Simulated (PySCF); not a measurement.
# C₆H₁₀N₂OSi (SMILES C=C([SiH2]N)C(=O)CCC#N): what the fields show

```xyz
20

C    -0.5165   -1.8130   -1.0328
C    -0.8406   -0.6551   -0.4708
Si   -2.6371   -0.1941   -0.0536
N    -2.5478    1.3333    0.7239
C     0.1725    0.3798   -0.2346
O     0.0594    1.5137   -0.6496
C     1.3534   -0.0307    0.6347
C     2.6420    0.6544    0.1615
C     3.0868    0.0546   -1.0702
N     3.4181   -0.4541   -2.0387
H    -1.2644   -2.5589   -1.2450
H     0.4890   -2.0472   -1.3530
H    -3.4233   -0.2902   -1.2925
H    -3.1344   -1.1333    0.9543
H    -1.9287    2.0238    0.3246
H    -3.3943    1.7735    1.0452
H     1.1203    0.2964    1.6521
H     1.4623   -1.1157    0.6426
H     3.4359    0.5583    0.9065
H     2.4425    1.7152   -0.0173
```

Geometry: GFN2-xTB.

The calculation used PBE0/pcSseg-1, SCF density, gas phase, non-relativistic (PySCF 2.14.0).

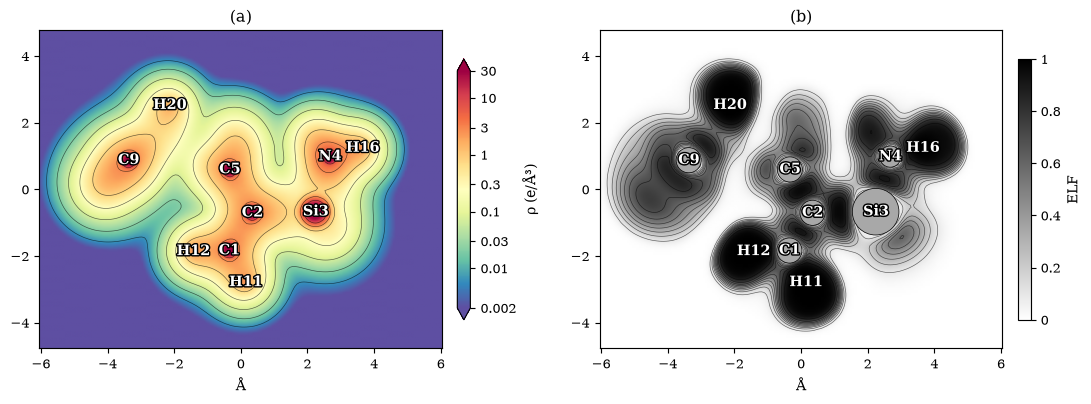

Figure 1. (a) electron density; (b) ELF on the plane of atoms C2, C1 and H12. Grey discs cover the atomic cores in the ELF map.

**Read the bonding off the picture.**

The section cuts through C, Si, N and H sites. C–C (1.33 Å): ρ is about 2.3 e/Å³ halfway; the ELF peaks at about 0.90 between the atoms (a multiple bond). Si–N (1.72 Å): ρ is about 1.1 e/Å³ halfway; the ELF peaks at about 0.90 between the atoms; a polar covalent bond. C–Si (1.90 Å): the density is about 0.91 e/Å³ at the midpoint; the ELF peaks at about 0.95 between the atoms, as expected for a shared electron pair. N–H (1.01 Å): the density is about 2.8 e/Å³ at the midpoint; the ELF climbs to about 1 towards the hydrogen, as it does in any bond to H (a covalent bond by its length). C–C (1.47 Å): the density is about 1.9 e/Å³ at the midpoint; the ELF peaks at about 0.95 between the atoms, as expected for a shared electron pair.

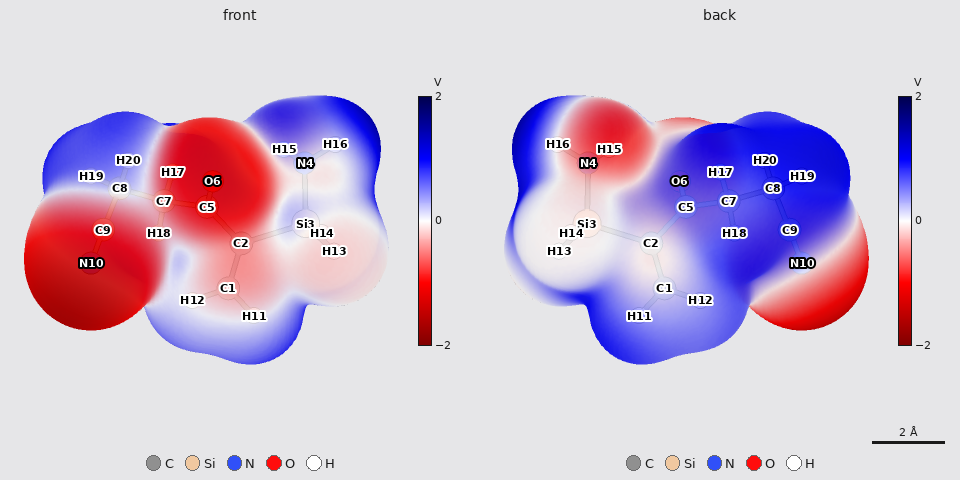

Figure 2. The molecular electrostatic potential painted on the density surface at 0.001 e/bohr³, seen from the front and from behind; red is negative and blue positive.

**Where is the surface potential most negative and most positive?**

The most negative region (about −1.7 V) lies over N10, the most positive (about +1.4 V) over H16. N10 is a likely acceptor of a hydrogen bond.

**What dipole moment does the calculation give?**

Its dipole moment is 4.05 D.

Time and hardware: the PBE0/pcSseg-1 NMR shielding run behind this (20 atoms in its input) took 1.8 min (wall time) on one thread of Arm Neoverse N1, with a peak memory of 1.1 GiB. The host was shared with other jobs.
